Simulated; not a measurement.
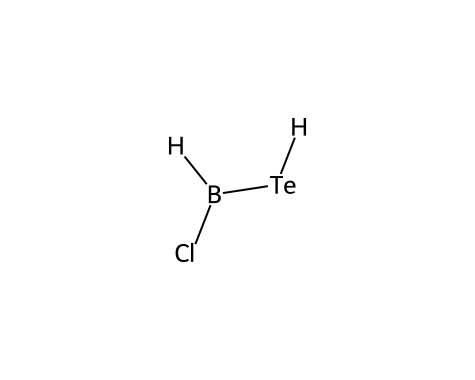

Structural formula above. The computed structure is the end point of a PBE0-D4/def2-TZVP optimisation. No frequency run is at hand to confirm it as a minimum.

Describe the 3D structure.

The molecule is BClH₂Te. Its SMILES string is `ClB[TeH]`. Among its groups: B–H bond. This geometry has Cs symmetry. All atoms lie on one plane. Coordination: 1 B trigonal planar; 1 Te bent.

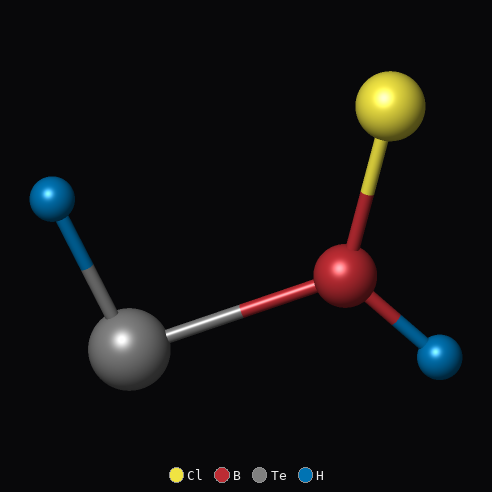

Run time: the PBE0-D4/def2-TZVP relaxation behind this (5 atoms in its input) took 15 s (wall time) on 2 threads of Arm Neoverse V2. The host was shared, and the program was a development build.
